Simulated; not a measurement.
**Molecular dynamics of CH$_{3}$NO$_{4}$Ti**

CH$_{3}$NO$_{4}$Ti, SMILES O=C=[N][Ti]([OH])([OH])[OH], set up with RKS r2SCAN, rpa/6-31G*.

The geometry comes from this level: PBE0-D4/def2-TZVP.

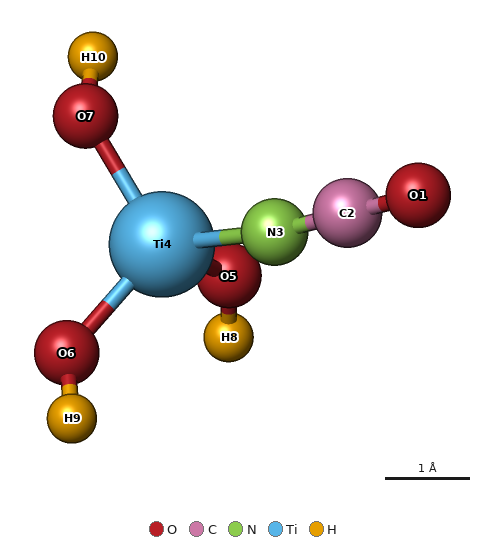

Figure 1. The starting structure (ball-and-stick view, seen at a tilt; atoms are numbered from 1 in the order of the input). Sticks mark near contacts.

## The input
```yaml
crystal:
  periodic: [false, false, false]
  atoms:
    - {symbol: O, position_ang: [1.771868, -2.759651, 1.814659]}
    - {symbol: C, position_ang: [1.213756, -1.877999, 1.292043]}
    - {symbol: N, position_ang: [0.632543, -0.971935, 0.764669]}
    - {symbol: Ti, position_ang: [-0.148736, 0.437002, -0.254449]}
    - {symbol: O, position_ang: [-1.265838, -0.285963, -1.443162]}
    - {symbol: O, position_ang: [-1.009740, 1.535050, 0.855976]}
    - {symbol: O, position_ang: [1.112318, 1.369157, -1.116465]}
    - {symbol: H, position_ang: [-2.209844, -0.257033, -1.600077]}
    - {symbol: H, position_ang: [-1.411401, 1.439288, 1.720182]}
    - {symbol: H, position_ang: [1.398076, 1.320882, -2.030377]}
basis:
  gaussian: {orbitals: "6-31G*"}
hamiltonian: {xc: {name: r2SCAN}}
correlation: {method: rpa}
md: {timestep: 0.5 fs, n_steps: 30, ensemble: nve, temperature: 300, initial_velocities: maxwell_boltzmann, seed: 639}
```

Run on 4 threads of Arm Neoverse V2, 23 GiB of memory available, shared host.

Run as:
```bash
dft run in.yaml --threads 4 --pin off --events-out ev --progress --plain --max-ram 11315MiB
```

## What the program printed
```
Error: forces are implemented only for Hartree–Fock and Kohn–Sham states of molecules, for MP2, coupled cluster and FCI on these and for active spaces without a correction or with SC-NEVPT2: ask for no forces
```

## Outcome

- outcome: refused by the program

The program refused the input: “forces are implemented only for Hartree–Fock and Kohn–Sham states of molecules, for MP2, coupled cluster and FCI on these and for active spaces without a correction or with SC-NEVPT2: ask for no forces”

Run time: the run behind this (10 atoms in its input) lasted 0.05 s of wall time on 4 threads of Arm Neoverse V2. The machine was shared, and the program was a development build.
